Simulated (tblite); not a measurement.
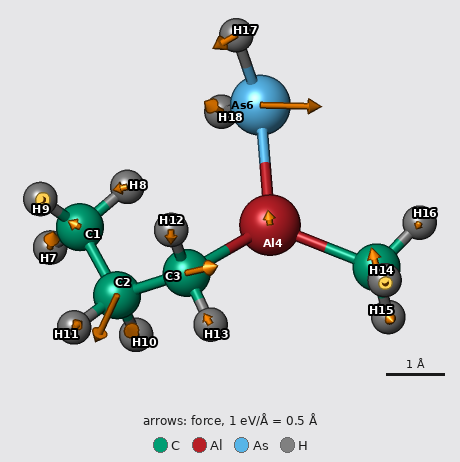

Starting geometry of C4H12AlAs with the computed forces as orange arrows. Style: ball-and-stick. Shown from a free direction.

Computed with tblite, GFN2-xTB geometry optimisation, gas phase. 

Q: What follows when this structure is relaxed?

A: It isn't relaxed: the largest force vector, on a C atom, is 2.34 eV/Å. The final displacements have little in common with the starting forces (cosine between the two patterns 0.12). After 207 geometry steps the energy has fallen by 1.328 eV. The atom that moves furthest after the best rigid fit is an H atom (1.79 Å). Largest moves by element: H 1.79 Å, As 1.54 Å, C 0.86 Å, Al 0.61 Å. Some distances before and after: C–C 1.483 → 1.537 Å, C–H 1.140 → 1.093 Å, As–H 1.545 → 1.517 Å, C–H 1.113 → 1.088 Å. Among the angles between lasting bonds that change: Al–As–H 114.8° → 83.5°, Al–As–H 115.0° → 84.1°, H–As–H 115.6° → 88.4°. Among other motions, groups turn about Al–C by about 65°, Al–C by about 40°, C–C by about 25°.

The GFN2-xTB geometry optimisation behind this (18 atoms in its input) took 2.8 s of wall time on one thread of Arm Neoverse N1, with a peak memory of 0.18 GiB. The host was shared with other jobs, which can slow a run.
